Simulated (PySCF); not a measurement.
## C2H5ClGeO2: NMR shielding calculation

System: C2H5ClGeO2, SMILES [Cl][GeH]1[O]CC[O]1.
Method: GIAO PBE0/pcSseg-1 NMR shielding, non-relativistic, gas phase (PySCF 2.14.0).

The geometry comes from this level: GFN2-xTB. Figures and captions count atoms from 1; the log counts them from 0 in places.

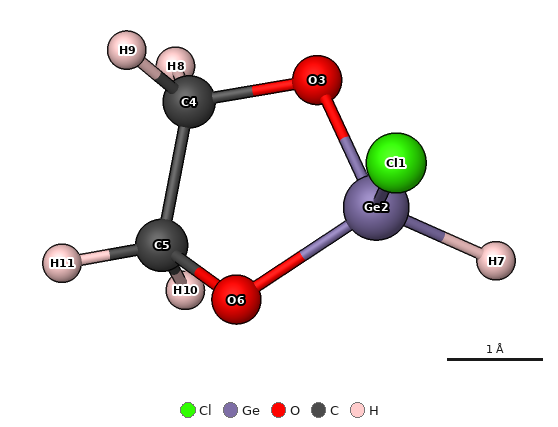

The structure (ball-and-stick view, seen at a tilt; atoms are numbered from 1 in the order of the input). Sticks mark near contacts. Bond lengths as drawn: Cl–Ge 2.08 Å, C–C 1.54 Å, C–H 1.09 Å, C–O 1.41 to 1.42 Å, Ge–H 1.51 Å and Ge–O 1.78 Å.

**Results in brief**

```json
{"quantity": "outcome", "value": "converged"}
{"quantity": "total energy", "value": "−2766.008017 hartree"}
{"quantity": "HOMO", "value": "−7.92 eV"}
{"quantity": "LUMO", "value": "−0.12 eV"}
{"quantity": "dipole moment", "value": "1.72 D"}
{"quantity": "isotropic shielding, Cl", "value": "887.7 ppm"}
{"quantity": "isotropic shielding, Ge", "value": "1232.8 ppm"}
{"quantity": "isotropic shielding, O", "value": "270.5 to 271.2 ppm"}
{"quantity": "isotropic shielding, C", "value": "117.3 to 118.5 ppm"}
{"quantity": "isotropic shielding, H", "value": "25.2 to 27.7 ppm"}
{"quantity": "hardware", "value": "1 CPU thread, shared host"}
{"quantity": "wall time", "value": "18 s"}
{"quantity": "peak memory", "value": "0.78 GiB"}
```

**Notes**

Settings chosen away from the usual ones: PBE0/pcSseg-1. Spin–orbit coupling is left out, which matters for the heavy atoms.

**Input file**
```
{"job": {"kind": "nmr", "xc": "PBE0", "basis": "pcSseg-1", "pop": true}, "charge": 0, "multiplicity": 1}
Cl     2.937275    -0.241204     1.335440
Ge     1.574131    -0.119189    -0.233179
O      0.444230     1.253293    -0.111158
C     -0.848336     0.809693     0.256879
C     -0.995908    -0.674893    -0.124773
O      0.264467    -1.306961    -0.012399
H      2.235213    -0.130723    -1.589222
H     -1.581573     1.421958    -0.272131
H     -0.979505     0.936728     1.336155
H     -1.354327    -0.759684    -1.155556
H     -1.690242    -1.186347     0.543981
```

The first line tells a small driver script what to run in PySCF; the rest is the geometry in Å.

Launched with:
```bash
OMP_NUM_THREADS=1 python <driver script> task.json out
```

**Output**
```
coarse grid: 46816 points
cycle   1  E = -2765.7986174228  dE =  2.501e-01  |g| = 1.290e+00  |ddm| = 3.198e+00
cycle   2  E = -2765.4466172847  dE =  3.520e-01  |g| = 1.897e+00  |ddm| = 2.044e+00
cycle   3  E = -2766.0002338143  dE = -5.536e-01  |g| = 2.102e-01  |ddm| = 1.438e+00
cycle   4  E = -2766.0071513724  dE = -6.918e-03  |g| = 8.229e-02  |ddm| = 1.791e-01
cycle   5  E = -2766.0080406237  dE = -8.893e-04  |g| = 1.094e-02  |ddm| = 6.566e-02
cycle   6  E = -2766.0080643750  dE = -2.375e-05  |g| = 3.228e-03  |ddm| = 1.296e-02
cycle   7  E = -2766.0080664383  dE = -2.063e-06  |g| = 1.222e-03  |ddm| = 3.070e-03
final grid: 96480 points
cycle   8  E = -2766.0080165581  dE =  4.925e-07  |g| = 2.120e-03  |ddm| = 2.478e-03
cycle   9  E = -2766.0080146962  dE =  1.862e-06  |g| = 3.860e-03  |ddm| = 4.034e-03
cycle  10  E = -2766.0080173733  dE = -2.677e-06  |g| = 1.374e-04  |ddm| = 2.605e-03
cycle  11  E = -2766.0080173778  dE = -4.546e-09  |g| = 1.356e-05  |ddm| = 1.177e-04
cycle  12  E = -2766.0080173778  dE = -3.365e-11  |g| = 4.213e-06  |ddm| = 1.347e-05
```

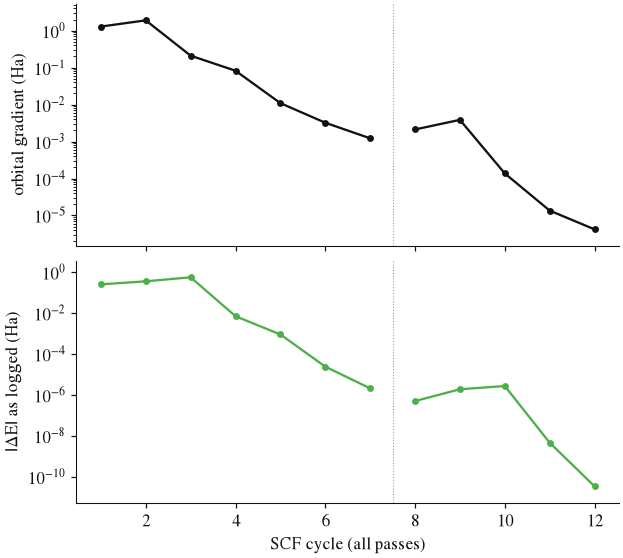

Convergence of the self-consistent field: orbital gradient and size of the energy change against the SCF cycle. The dotted line marks the change from a coarse to the final integration grid. The first 7 cycles use a coarse grid, the final grid takes over at cycle 8, and the field converges after 12 cycles in all.

```
converged SCF energy = -2766.0080173778

GIAO shielding tensors (ppm)
atom      isotropic    diamagn.    paramagn.     s11        s22        s33       span
  0 Cl     887.704    1148.391    -260.687    781.753    843.841   1037.518    255.765
  1 Ge    1232.780    2756.818   -1524.038   1173.589   1252.584   1272.167     98.578
  2 O      271.227     400.674    -129.447    213.390    267.108    333.184    119.794
  3 C      118.478     244.495    -126.016     88.738    106.466    160.232     71.494
  4 C      117.264     244.408    -127.145     84.441    107.246    160.104     75.663
  5 O      270.463     400.769    -130.306    209.788    271.843    329.759    119.971
  6 H       25.239      27.011      -1.772     17.514     19.606     38.596     21.082
  7 H       27.528      28.908      -1.380     23.182     25.475     33.928     10.746
  8 H       27.617      29.632      -2.015     22.434     25.259     35.159     12.725
  9 H       27.733      29.643      -1.911     22.040     25.492     35.666     13.626
 10 H       27.369      28.896      -1.527     23.027     25.335     33.744     10.717
```

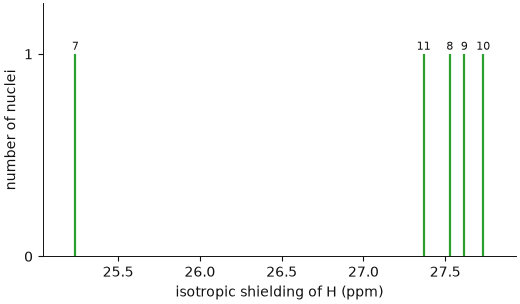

Isotropic shieldings of the hydrogen nuclei in this fixed geometry, labelled by atom number; shielding grows to the right, so chemical shift grows to the left. The least shielded is H7 (25.2 ppm), the most shielded H10 (27.7 ppm).

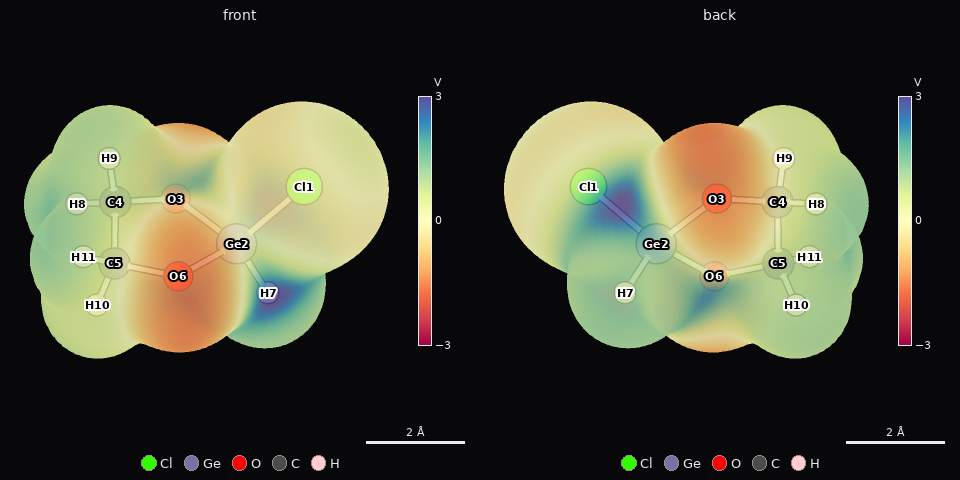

The electrostatic potential painted on the density surface at 0.004 e/bohr³, seen at a tilt and from behind; the colour scale runs from red (negative) to blue (positive). Its dipole moment is 1.72 D.

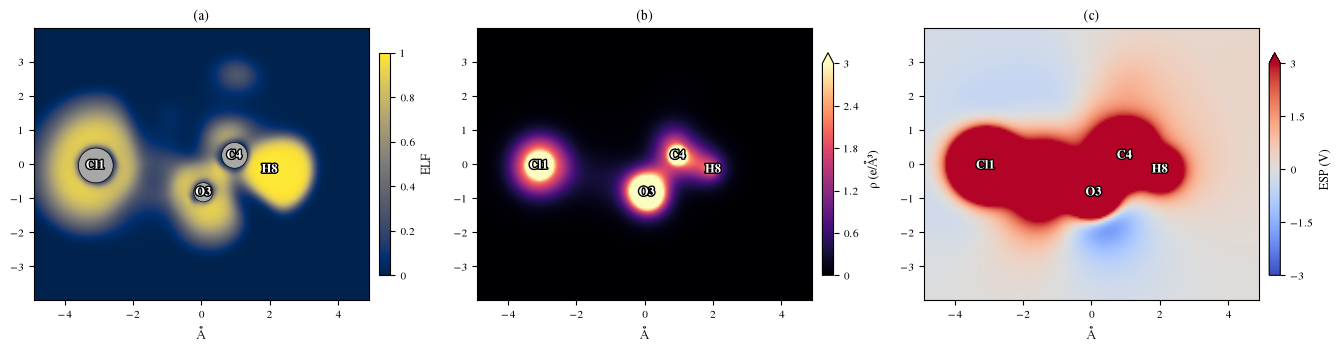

(a) ELF; (b) electron density; (c) electrostatic potential on the plane of atoms O3, C4 and H8. Grey discs, where drawn, cover atomic cores. C–O (1.42 Å): ρ at the midpoint is about 2 e/Å³, with its minimum of 1.7 e/Å³ about 0.5 Å from C; the ELF peaks at about 0.90 between the atoms (a shared but strongly polarised pair). C–H (1.09 Å): ρ at the midpoint is about 2 e/Å³; the ELF climbs to about 1 towards the hydrogen, as it does in any bond to H; a covalent bond by its length.

Hardware used: one thread of Arm Neoverse V2. The machine was shared with other jobs.
